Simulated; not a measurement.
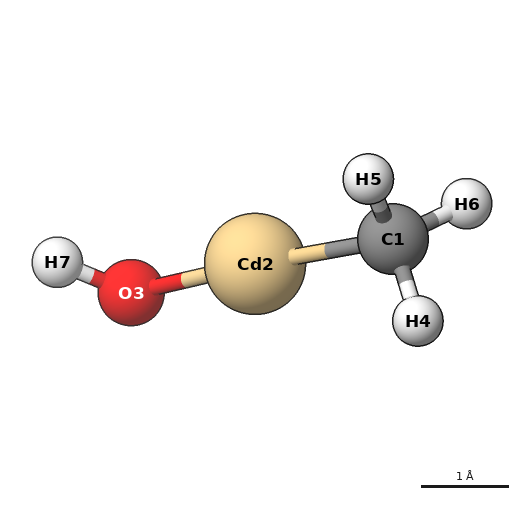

Simulated data, not a measurement (program: the program).

Orthographic view with a scale bar. The species has charge +1 and is a spin doublet. Geometry: the geometry of the neutral molecule.

Reconstruct the coordinates (Å) as seen: x to the right, y up, z towards the viewer, origin at the mean of the atomic positions.

```xyz
7
CH4CdO
C    1.10   0.15   0.80
Cd  -0.50  -0.14  -0.51
O   -1.94  -0.48  -1.82
H    1.38  -0.80   1.25
H    0.81   0.84   1.59
H    1.95   0.56   0.26
H   -2.80  -0.12  -1.57
```

Run time: the PBE-D4/def2-TZVPP run behind this (7 atoms in its input) took 6 s of wall time on 4 threads of Arm Neoverse V2. The host was shared with other jobs. The program was a development build.
